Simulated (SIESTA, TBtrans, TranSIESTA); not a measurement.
# 3 layers of Au in Ir(100), on the host's in-plane sites: electron transport, part 2 of 3

How does 3 layers of Au in Ir(100), on the host's in-plane sites carry current as the voltage rises? The current runs along the third cell vector; the first and last atoms are layers of the leads.

SIESTA 5.4.2, TranSIESTA 5.4.2 and TBtrans 5.4.2; LDA, numerical atomic orbitals (DZP), PseudoDojo norm-conserving files converted to PSML; Green functions with half-infinite leads (the session's first sound run).

So far. Step 2 (One principal layer of the lead): SIESTA lists orbital radii in bohr. The longest on the lead's atoms, 5.78 bohr, is 3.06 Å, so two such orbitals overlap up to 6.12 Å; the nearest atoms of layers two apart are 9.87 Å apart. The projectors of the pseudopotentials let the Hamiltonian reach a little farther than the overlap. Step 3 (The junction at zero bias): The open region is not held to a fixed charge; it ends 8.4e-4 electron over neutrality, which is small.

### 4. T(E) at 0 V

This step: LDA, numerical atomic orbitals (DZP), PseudoDojo norm-conserving files converted to PSML; open system by non-equilibrium Green functions (TBtrans 5.4.2).

T(E) comes from the Green function of the saved Hamiltonian with both leads attached, energy by energy.

Contents of TBT.fdf:

```
TS.Voltage 0 eV
%block TBT.k
  18 0 0 0.0
  0 18 0 0.0
  0 0 1 0.0
%endblock TBT.k
%block TBT.Contour.line
  from -1.02 eV to 1.02 eV
  delta 0.04 eV
  method mid-rule
%endblock TBT.Contour.line
TBT.T.Bulk true
TBT.DOS.Gf true
TBT.T.Eig 0
TBT.Elecs.Eta 0.0001 eV
%include DEV.fdf
```

Started as:

```
$ OMP_NUM_THREADS=1 mpirun -n 4 tbtrans TBT.fdf > main.tbt0.out
```

Log:

```text
[set-up: chosen lines alone; mixer, timer, moment and ruler lines and repeats of a warning are left out throughout]
                           *  WELCOME TO TBtrans  *
reinit: Reading from file TBT.fdf
reinit: System Label: DEV
tbt: Number of transport k-points = 164
tbt: Electronic temperature (reference)             =  300.0000 K
tbt: No applied bias
tbt:           >> Electrodes <<
tbt: >> Left
tbt:   Chemical shift                               =    0.000000 eV
tbt:   Electronic temperature                       =  300.000000 K
tbt:   Electrode self-energy imaginary Eta          =  0.1000E-03 eV
tbt: >> Right
tbt:   Chemical shift                               =    0.000000 eV
tbt:   Electronic temperature                       =  300.000000 K
tbt:   Electrode self-energy imaginary Eta          =  0.1000E-03 eV
ts:              >> TBtrans contour <<
 Left principal cell is perfect!
 Right principal cell is perfect!
Region (8): [A]-device
  [ 5 -- 12 ]
  [ 1 -- 4 ]
  [ 5 -- 7 ]
  [ 13 -- 16 ]
  [ 9 -- 12 ]
Region (3): [TRI] device region
tbt: [memory] sum of electrode and sparse: 8.659 MB
tbt: Estimated file size of DEV.TBT.nc: 9.804 MB
[...]
Currents (ensure entire Fermi function window):
Left -> Right, V [V] / I [A]:  0.00000     V /  0.00000     A
Left -> Right, V [V] / P [W]:  0.00000     V /  0.00000     W
```

It took 66 s on 4 MPI ranks of Intel Xeon 6975P-C (Granite Rapids), shared host; peak memory 0.22 GiB.

Numbers from this step:

```yaml
transmission_at_the_fermi_level: 0.5281
open_channels_of_the_lead: 2.048
conductance: 0.5134 G₀
conductance_per_area: 5.31e14 S/m²
```

One spin. Transmission against energy, zero at the Fermi level:

```tsv
energy (eV)	transmission
-1.000	0.386
-0.800	0.448
-0.680	0.483
-0.600	0.406
-0.400	0.418
-0.200	0.480
0.000	0.528
0.200	0.582
0.400	0.626
0.480	0.633
0.600	0.616
0.680	0.662
0.800	0.626
1.000	0.639
```

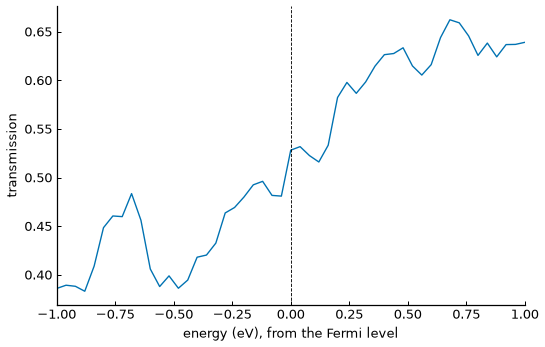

Transmission, plotted against energy.

At the mean Fermi level; k in fractions of b1, b2. Transmission by k, the first 40 of 164 rows:

```tsv
k1	k2	weight	t
-0.4444	0	0.006173	4.53e-5
-0.3889	0	0.006173	3.74e-5
-0.3333	0	0.006173	0.5801
-0.2778	0	0.006173	0.8635
-0.2222	0	0.006173	0.9763
-0.1667	0	0.006173	0.9344
-0.1111	0	0.006173	0.5056
-0.05556	0	0.006173	0.5102
0	0	0.003086	0.4987
0.5	0	0.003086	4.96e-5
-0.4444	0.05556	0.006173	0.07447
-0.3889	0.05556	0.006173	0.5424
-0.3333	0.05556	0.006173	0.52
-0.2778	0.05556	0.006173	0.84
-0.2222	0.05556	0.006173	0.9654
-0.1667	0.05556	0.006173	0.9312
-0.1111	0.05556	0.006173	0.6941
-0.05556	0.05556	0.006173	0.2851
0	0.05556	0.006173	0.5102
0.05556	0.05556	0.006173	0.2851
0.1111	0.05556	0.006173	0.6941
0.1667	0.05556	0.006173	0.9312
0.2222	0.05556	0.006173	0.9654
0.2778	0.05556	0.006173	0.84
0.3333	0.05556	0.006173	0.52
0.3889	0.05556	0.006173	0.5424
0.4444	0.05556	0.006173	0.07447
0.5	0.05556	0.006173	0.07557
-0.4444	0.1111	0.006173	0.2238
-0.3889	0.1111	0.006173	0.9941
-0.3333	0.1111	0.006173	0.06318
-0.2778	0.1111	0.006173	0.8026
-0.2222	0.1111	0.006173	0.9299
-0.1667	0.1111	0.006173	0.9402
-0.1111	0.1111	0.006173	0.007593
-0.05556	0.1111	0.006173	0.6941
0	0.1111	0.006173	0.5056
0.05556	0.1111	0.006173	0.6941
0.1111	0.1111	0.006173	0.007593
0.1667	0.1111	0.006173	0.9402
```

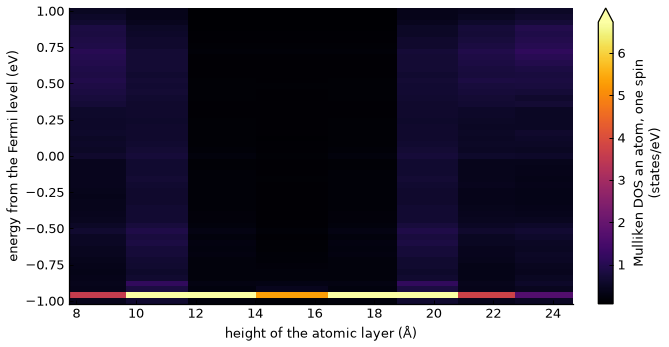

Mulliken DOS an atom, one spin over height of the atomic layer and energy from the Fermi level.

One spin. The open channels of the lead by energy, zero at the Fermi level:

```tsv
energy (eV)	open channels of the lead
-1.000	1.80
-0.880	1.83
-0.760	1.89
-0.640	1.89
-0.520	1.96
-0.400	1.79
-0.280	1.81
-0.160	1.76
-0.040	1.97
0.000	2.05
0.040	2.10
0.160	2.29
0.280	2.12
0.400	2.34
0.520	2.43
0.640	2.42
0.760	2.16
0.880	1.88
1.000	1.41
```

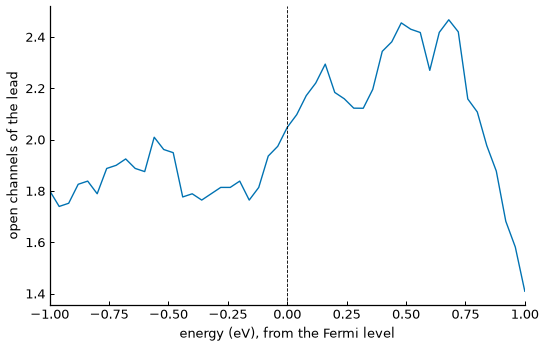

Open channels of the lead against energy.

One spin; device region. Density of states, device against energy, zero at the Fermi level; read off at these points:

```tsv
energy (eV)	density of states, device (states/eV)
-1.000	3.18
-0.960	49.9
-0.880	4.58
-0.760	3.05
-0.640	3.48
-0.520	4.42
-0.400	3.04
-0.280	2.72
-0.160	3.05
-0.040	2.91
0.000	3.79
0.040	3.31
0.160	3.31
0.280	3.20
0.400	3.70
0.520	4.31
0.640	4.46
0.760	4.31
0.880	3.87
1.000	2.42
```

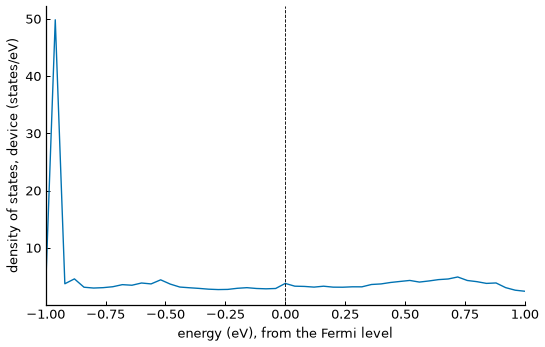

Density of states, device, plotted against energy.

The conductance is 0.513 G0. By hand: With G0 = 2e²/h = 77.48 µS, G = 0.513 × 77.48 µS = 39.8 µS, a resistance of 25.1 kΩ a cell. Per area that is a resistance of 0.00188 Ω µm², or 1.41 fΩ m² once the contact resistance of the lead's 2.042 channels (thermal mean) is taken off.

### 5. Self-consistent junction under bias, bias 0.1 V

This step: LDA, numerical atomic orbitals (DZP), PseudoDojo norm-conserving files converted to PSML; open system by non-equilibrium Green functions (TranSIESTA 5.4.2).

The lower lead's level is set to +0.05 eV and the upper one's to -0.05 eV. The run starts from the density of the voltage before, since a large jump in bias often fails to converge.

Contents of DEV.fdf:

```
SystemLabel DEV
NumberOfAtoms 16
NumberOfSpecies 2
%block ChemicalSpeciesLabel
  1 77 Ir
  2 79 Au
%endblock ChemicalSpeciesLabel
LatticeConstant 1.0 Ang
%block LatticeVectors
  2.736503 0.000000 0.000000
  0.000000 2.736503 0.000000
  0.000000 0.000000 32.417355
%endblock LatticeVectors
AtomicCoordinatesFormat Ang
%block AtomicCoordinatesAndAtomicSpecies
  0.000000 0.000000 0.967500 1
  1.368252 1.368252 2.902500 1
  0.000000 0.000000 4.837500 1
  1.368252 1.368252 6.772500 1
  0.000000 0.000000 8.707500 1
  1.368252 1.368252 10.642500 1
  0.000000 0.000000 12.820393 2
  1.368252 1.368252 15.241178 2
  0.000000 0.000000 17.661963 2
  1.368252 1.368252 19.839855 1
  0.000000 0.000000 21.774855 1
  1.368252 1.368252 23.709855 1
  0.000000 0.000000 25.644855 1
  1.368252 1.368252 27.579855 1
  0.000000 0.000000 29.514855 1
  1.368252 1.368252 31.449855 1
%endblock AtomicCoordinatesAndAtomicSpecies
XC.Functional LDA
XC.Authors PW92
PAO.BasisSize DZP
PAO.EnergyShift 0.01 Ry
PAO.SplitNorm 0.15
Mesh.Cutoff 300 Ry
ElectronicTemperature 300 K
Spin non-polarized
MaxSCFIterations 120
SCF.MustConverge true
SCF.DM.Tolerance 0.002
SCF.H.Tolerance 0.03 eV
TS.SCF.DM.Tolerance 0.0001
TS.SCF.H.Tolerance 3.675e-04 Ry
SCF.Mixer.Method Pulay
SCF.Mixer.Weight 0.05
SCF.Mixer.History 4
WriteMullikenPop 1
%block kgrid.MonkhorstPack
  10 0 0 0.0
  0 10 0 0.0
  0 0 2 0.0
%endblock kgrid.MonkhorstPack
%block TS.Elecs
  Left
  Right
%endblock TS.Elecs
%block TS.Elec.Left
  HS ELEC.TSHS
  DM-init bulk
  chemical-potential Left
  semi-inf-direction -A3
  electrode-position 1
  bulk true
  Eta 0.0001 eV
  Out-of-core true
  tbt.Out-of-core false
%endblock TS.Elec.Left
%block TS.Elec.Right
  HS ELEC.TSHS
  DM-init bulk
  chemical-potential Right
  semi-inf-direction +A3
  electrode-position end -1
  bulk true
  Eta 0.0001 eV
  Out-of-core true
  tbt.Out-of-core false
%endblock TS.Elec.Right
%block TS.ChemPots
  Left
  Right
%endblock TS.ChemPots
%block TS.ChemPot.Left
  mu V/2
  contour.eq
    begin
      C-Left
      T-Left
    end
%endblock TS.ChemPot.Left
%block TS.Contour.C-Left
  part circle
  from -130.0 eV + V/2 to -10 kT + V/2
  points 40
  method g-legendre
%endblock TS.Contour.C-Left
%block TS.Contour.T-Left
  part tail
  from prev to inf
  points 10
  method g-fermi
%endblock TS.Contour.T-Left
%block TS.ChemPot.Right
  mu -V/2
  contour.eq
    begin
      C-Right
      T-Right
    end
%endblock TS.ChemPot.Right
%block TS.Contour.C-Right
  part circle
  from -130.0 eV - V/2 to -10 kT - V/2
  points 40
  method g-legendre
%endblock TS.Contour.C-Right
%block TS.Contour.T-Right
  part tail
  from prev to inf
  points 10
  method g-fermi
%endblock TS.Contour.T-Right
TS.Elecs.Neglect.Principal true
TS.Contours.Eq.Pole 2.5 eV
%block TS.Contours.nEq
  neq
%endblock TS.Contours.nEq
%block TS.Contour.nEq.neq
  part line
  from -|V|/2 - 5 kT to |V|/2 + 5 kT
  delta 0.02 eV
  method mid-rule
%endblock TS.Contour.nEq.neq
Diag.ParallelOverK true
SaveElectrostaticPotential true
DM.UseSaveDM true
SolutionMethod transiesta
TS.Voltage 0.1 eV
TS.SCF.dQ.Converge false
TS.Contours.nEq.Eta 0.005 eV
```

Started as:

```
$ OMP_NUM_THREADS=1 mpirun -n 4 siesta DEV.fdf > main.scf0.1.out
```

Log:

```text
[set-up: chosen lines alone; mixer, timer, moment and ruler lines and repeats of a warning are left out throughout]
                           *  WELCOME TO SIESTA  *
reinit: Reading from file DEV.fdf
reinit: System Label: DEV
Semicore shell(s) with  8 electrons included in the valence for Ir
Semicore shell(s) with  8 electrons included in the valence for Au
# WARNING: This information might be incomplete!
siesta: System type = bulk
initatomlists: Number of atoms, orbitals, and projectors:     16   304   491
redata: Spin configuration                          = none
redata: Mesh Cutoff                                 =   300.0000 Ry
redata: Max. number of SCF Iter                     =      120
Total number of electrons:   278.000000
siesta: k-grid: Number of k-points = 116
Electrode: Left has very few k-points in the semi-infinite direction, at least 20 is recommended.
ts: Voltage                                         =    0.1000 Volts
ts: Electronic temperature                          =  300.000000 K
ts: Solution method                                 =    BTD
ts:           >> Electrodes <<
ts: >> Left
ts:   Semi-infinite direction for electrode         = negative wrt. E3
ts:   Chemical shift                                =    0.050000 eV
ts:   Electronic temperature                        =  300.000000 K
ts:   Bulk H, S in electrode region                 =    T
ts: >> Right
ts:   Semi-infinite direction for electrode         = positive wrt. E3
ts:   Chemical shift                                =   -0.050000 eV
ts:   Electronic temperature                        =  300.000000 K
ts:   Bulk H, S in electrode region                 =    T
ts:            >> Residual contour <<
ts:    Number of poles                              =   16
ts:    Number of poles                              =   16
ts:          >> Equilibrium contour <<
ts:         >> non-Equilibrium contour <<
 Left principal cell is perfect!
 Right principal cell is perfect!
Attempting to read DM, EDM from TSDE file... Succeeded...
                     *  WELCOME TO TRANSIESTA  *
InitMesh: MESH = 30 x 30 x 360 = 324000
InitMesh: Mesh cutoff (required, used) =   300.000   332.164 Ry
[...]
transiesta: Charge distribution, target =    278.00000
Total charge                  [Q]  :    278.00117
Device                        [D]  :    141.19737
Left                          [E1] :    67.19967
Left                 / device [C1] :     0.80830
Right                         [E2] :    67.19967
Right                / device [C2] :     0.79583
Other                         [O]  :      0.80033
Excess charge                [dQ]  :  1.17127E-03
ts-q:         D        E1        C1        E2        C2         dQ
ts-q:   141.138    67.200     0.831    67.200     0.753 -0.779E-01
[...]
iscf     Eharris(eV)        E_KS(eV)     FreeEng(eV)     dDmax    Ef(eV) dHmax(eV)
ts-scf:    1   -60936.072959   -60937.669888   -60937.669888  0.024212 -1.895135  7.929671
ts-q:   142.198    67.200     0.428    67.200     1.017  0.843E+00
ts-scf:    2   -60619.531186   -60842.681598   -60842.681598  0.233770 -1.895135113.257465
ts-q:   141.259    67.200     0.834    67.200     0.803  0.955E-01
ts-scf:    3   -60936.912378   -60939.240105   -60939.240105  0.235553 -1.895135  3.840394
ts-q:   141.182    67.200     0.817    67.200     0.797 -0.316E-02
ts-scf:    4   -60938.122126   -60938.750496   -60938.750496  0.009383 -1.895135  1.266306
ts-q:   141.190    67.200     0.814    67.200     0.793 -0.291E-02
ts-scf:    5   -60938.505834   -60938.629826   -60938.629826  0.002221 -1.895135  0.647783
ts-q:   141.200    67.200     0.812    67.200     0.794  0.591E-02
ts-scf:    6   -60938.590631   -60938.609694   -60938.609694  0.001670 -1.895135  0.212617
ts-q:   141.196    67.200     0.810    67.200     0.794  0.717E-03
ts-scf:    7   -60938.550700   -60938.581584   -60938.581584  0.000626 -1.895135  0.033967
ts-q:   141.196    67.200     0.810    67.200     0.795  0.617E-03
ts-scf:    8   -60938.581946   -60938.581794   -60938.581794  0.000227 -1.895135  0.032460
ts-q:   141.196    67.200     0.810    67.200     0.795  0.804E-03
ts-scf:    9   -60938.583609   -60938.582657   -60938.582657  0.000056 -1.895135  0.019461
ts-q:   141.197    67.200     0.810    67.200     0.795  0.626E-03
ts-scf:   10   -60938.573389   -60938.578068   -60938.578068  0.000089 -1.895135  0.025361
ts-q:   141.197    67.200     0.810    67.200     0.795  0.123E-02
ts-scf:   11   -60938.589784   -60938.583778   -60938.583778  0.000085 -1.895135  0.025236
ts-q:   141.197    67.200     0.810    67.200     0.795  0.677E-03
[... further lines left out ...]
ts-q:   141.197    67.200     0.810    67.200     0.795  0.907E-03
ts-scf:   23   -60938.589123   -60938.581098   -60938.581098  0.000192 -1.895135  0.016614
ts-q:   141.197    67.200     0.810    67.200     0.795  0.135E-02
ts-scf:   24   -60938.590557   -60938.585722   -60938.585722  0.000108 -1.895135  0.013796
ts-q:   141.197    67.200     0.810    67.200     0.795  0.762E-03
ts-scf:   25   -60938.574502   -60938.580258   -60938.580258  0.000125 -1.895135  0.014537
ts-q:   141.196    67.200     0.810    67.200     0.795  0.485E-03
ts-scf:   26   -60938.574901   -60938.577654   -60938.577654  0.000137 -1.895135  0.013491
ts-q:   141.197    67.200     0.810    67.200     0.795  0.932E-03
ts-scf:   27   -60938.583663   -60938.580548   -60938.580548  0.000093 -1.895135  0.008728
ts-q:   141.196    67.200     0.810    67.200     0.795 -0.303E-03
ts-scf:   28   -60938.573271   -60938.577275   -60938.577275  0.000151 -1.895135  0.092801
ts-q:   141.197    67.200     0.810    67.200     0.795  0.107E-02
ts-scf:   29   -60938.591196   -60938.583906   -60938.583906  0.000154 -1.895135  0.010195
ts-q:   141.197    67.200     0.810    67.200     0.795  0.102E-02
ts-scf:   30   -60938.580057   -60938.581995   -60938.581995  0.000043 -1.895135  0.009163
ts-q:   141.197    67.200     0.810    67.200     0.795  0.534E-03
ts-scf:   31   -60938.574143   -60938.578189   -60938.578189  0.000074 -1.895135  0.017347
ts-q:   141.197    67.200     0.810    67.200     0.795  0.809E-03
ts-scf:   32   -60938.584274   -60938.581164   -60938.581164  0.000044 -1.895135  0.006083
ts-q:   141.197    67.200     0.810    67.200     0.795  0.586E-03
ts-scf:   33   -60938.578529   -60938.579907   -60938.579907  0.000070 -1.895135  0.009932
ts-q:   141.197    67.200     0.810    67.200     0.795  0.781E-03
ts-scf:   34   -60938.581870   -60938.580837   -60938.580837  0.000058 -1.895135  0.004719
SCF Convergence by DM+H criterion
max |DM_out - DM_in|         :     0.0000579160
max |H_out - H_in|      (eV) :     0.0047189000
     Q(TS) - Q(dev)          :     0.0007814728
SCF cycle converged after 34 iterations
[...]
siesta: E_KS(eV) =           -52691.9436
[...]
Max    0.715033    constrained
[...]
Max    0.715033    constrained
[...]
transiesta: Charge distribution, target =    278.00000
Total charge                  [Q]  :    278.00078
Device                        [D]  :    141.19666
Left                          [E1] :    67.19967
Left                 / device [C1] :     0.80959
Right                         [E2] :    67.19967
Right                / device [C2] :     0.79486
Other                         [O]  :      0.80033
Excess charge                [dQ]  :  7.81473E-04
[...]
siesta: Final energy (eV):
siesta:  Band Struct. =   -9074.384885
siesta:       Kinetic =   14815.210863
siesta:       Hartree =    8191.087062
siesta:         Edftu =       0.000000
siesta:       Eso     =       0.000000
siesta:    Ext. field =       0.000000
siesta:         Exch. =   -8789.544035
siesta:         Corr. =    -786.050615
siesta:     Bulk bias =       0.000000
siesta:   Exch.-corr. =   -9575.594650
siesta:  Ion-electron =  -33256.559557
siesta:       Ion-ion =  -32866.087301
siesta:       Ekinion =       0.000000
siesta: D3 dispersion =       0.000000
siesta:         Total =  -52691.943581
ts:         E-dN  =      -0.506065
ts:     Band Stru =   -4650.759174
ts:       Kinetic =    7843.535646
ts:      Ion-elec =  -34531.521596
ts:         Total =  -60938.580837
siesta:         Fermi =      -1.895135
siesta: Atomic forces (eV/Ang):
siesta:      1    0.000004    0.000004   -0.016854
siesta:      2   -0.000002   -0.000002    0.007628
siesta:      3   -0.000018   -0.000869   -0.026002
siesta:      4    0.000063   -0.005265    0.123687
siesta:      5   -0.000773    0.008720    0.617886
siesta:      6    0.001337   -0.014366   -0.522419
siesta:      7    0.000314    0.001476    0.216059
siesta:      8   -0.000026   -0.001430    0.000563
siesta:      9   -0.000161   -0.002272   -0.228302
siesta:     10   -0.001483    0.011412    0.534298
siesta:     11    0.000431    0.002875   -0.715033
siesta:     12    0.000877   -0.008938   -0.141088
siesta:     13   -0.000549    0.007763    0.181579
siesta:     14    0.000009    0.000909   -0.056006
siesta:     15    0.000004    0.000004   -0.007599
siesta:     16   -0.000002   -0.000002   -0.009679
siesta: ----------------------------------------
siesta:    Tot    0.000025    0.000018   -0.041282
[...]
WARNING: BASIS_ENTHALPY and BASIS_HARRIS_ENTHALPY files are deprecated. They will be removed in future releases.
[...]
Mulliken Atomic Populations:
Atom #   charge [q] valence [e]  Species
     1     0.000000   17.000000  Ir
     2    -0.000000   17.000000  Ir
     3     0.000770   16.999230  Ir
     4    -0.005401   17.005401  Ir
     5    -0.017358   17.017358  Ir
     6     0.109717   16.890283  Ir
     7    -0.087241   19.087241  Au
     8    -0.001793   19.001793  Au
     9    -0.086882   19.086882  Au
    10     0.110111   16.889889  Ir
    11    -0.014207   17.014207  Ir
    12    -0.011230   17.011230  Ir
    13     0.002971   16.997029  Ir
    14    -0.000238   17.000238  Ir
    15     0.000000   17.000000  Ir
    16    -0.000000   17.000000  Ir
--------------------
 Total    -0.000781
[...]
Job completed
Job completed
```

It took 4.9 min on 4 MPI ranks; peak memory 0.87 GiB.

Numbers from this step:

| Property | Result |
| --- | --- |
| excess charge of the open region | 7.81e-4 e |

Electrostatic, planar mean. Potential energy less that at 0 V, bias 0.1 V against z:

```tsv
z (Å)	potential energy less that at 0 V, bias 0.1 V (eV)
0.0	0.0500
2.5	0.0492
5.0	0.0482
7.5	0.0478
10.0	0.0307
12.5	0.0163
15.0	-0.00492
17.5	-0.0164
20.0	-0.0309
22.5	-0.0325
25.0	-0.0522
27.5	-0.0496
30.0	-0.0498
```

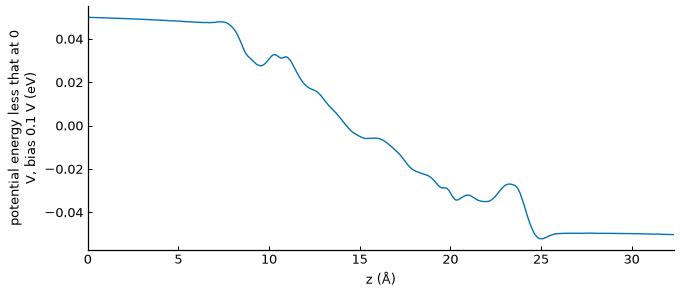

Potential energy less that at 0 V, bias 0.1 V against z.

The open region is not held to a fixed charge; it ends 7.8e-4 electron over neutrality, which is small. Over a third of the bias falls in the electrode layers or within 2 Å of them; a longer scattering region was not tried.

(Continued in part 3 of 3.)

[Logs are printed without paths, hosts, clocks, repeated set-up lines and the standing remarks that a program may print on its own settings, such as how far it seeks lower states.]

[Hosts, paths, dates, database ids (printed as entryN), source tags and the programs' standing remarks are cut or masked in the printed files.]

[The hand estimate by Mott's formula is printed only where it lies within 25 % of the full integral.]
